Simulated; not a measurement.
System: At⁴⁺ (Z = 85, 81 electrons), configuration [Xe] 4f14 5d10 6s2 6p1 (6p1/2: 1). Computed with the in-house radial solver: Dirac Kohn-Sham, PBE, spin-unpolarised, spherical densities, point nucleus.

```
Z 85
configuration [Hg] 6p1
relativity Dirac
functional pbe,pbe
spin unpolarised
j_filling energy
nucleus point
c 137.035999084
```

Wanted: the number of electrons inside radius r (solid) and the radial density 4πr²ρ (dashed).

The count levels off at 81 electrons. Half of them lie within 0.342 bohr, 90 % within 1.15 bohr and 99 % within 2.29 bohr. The radial density has minima at 0.0202, 0.0834 and 0.236 bohr, where the count stands at 2.0, 11.0 and 30.1; these part the shells that the density resolves.

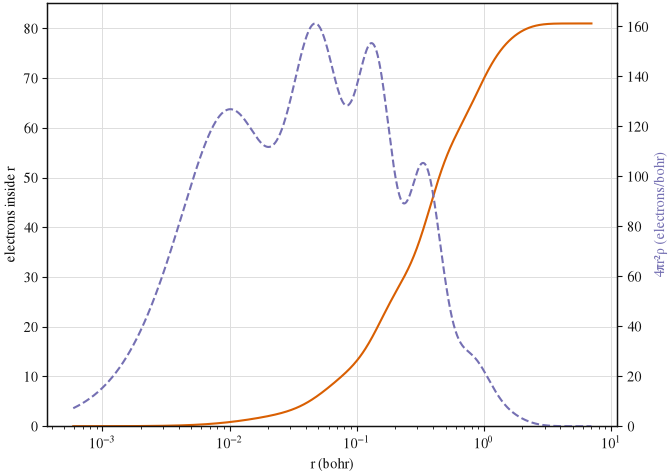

The run behind this took 0.17 s of wall time on one thread (processor not recorded).
